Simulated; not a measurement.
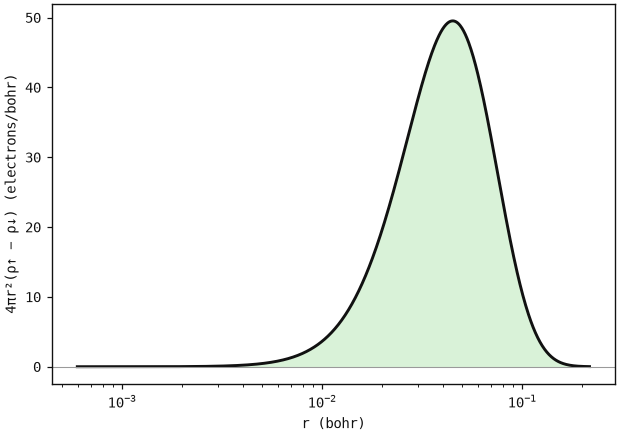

System: the polonium ion Po⁷⁷⁺, configuration [He] 2s2 2p3 (high spin). Computed with the in-house radial solver: scalar-relativistic Kohn-Sham, Slater X-alpha with alpha = 0.925, spin-polarised, spherical densities, point nucleus.

The plot shows the radial spin density.

### Describe it and give its main numbers.

The curve integrates to 3 unpaired electrons, held by 2p (+3). Its largest value, 49.5 electrons/bohr, lies near r = 0.045 bohr. Regions of the opposite sign are negligible.

Cost: the run behind this needed 0.07 s on one thread (processor not recorded).
